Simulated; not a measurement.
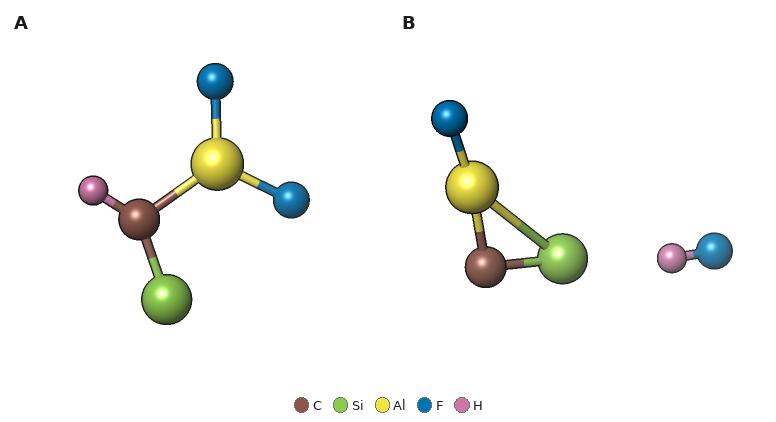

2 stationary structures of one formula. Geometries: PBE0-D4/def2-TZVP. Electronic energies: RHF-CCSD(T) (frozen core)/def2-TZVPP, without zero-point energy. No frequency run is at hand to confirm each as a minimum.

### Which structure is the most stable?

A is lowest (Cs); B lies 84.4 kcal/mol above it (Cs).

Give E(B) − E(A) in kcal/mol at these levels too: r2SCAN-D4/def2-TZVPP; PBE0-D4/def2-TZVPP; ωB97M-V/def2-TZVPP; PBE0-D4/def2-TZVP; RHF-CCSD(T) (frozen core)/def2-TZVPP; PBE-D4/def2-TZVPP; B3LYP-D4/def2-TZVPP.

```csv
level,E(B) − E(A) (kcal/mol)
r2SCAN-D4/def2-TZVPP,+87.3
PBE0-D4/def2-TZVPP,+85.9
ωB97M-V/def2-TZVPP,+89.4
PBE0-D4/def2-TZVP,+86.9
RHF-CCSD(T) (frozen core)/def2-TZVPP,+84.4
PBE-D4/def2-TZVPP,+81.5
B3LYP-D4/def2-TZVPP,+87.8
```

Run times: 14 timed runs behind this (inputs of 6 atoms) took 2 to 80 s of wall time each (median 4.4 s), on 2 threads of Arm Neoverse V2. The hosts were shared, so the times are rough. The program was a development build.
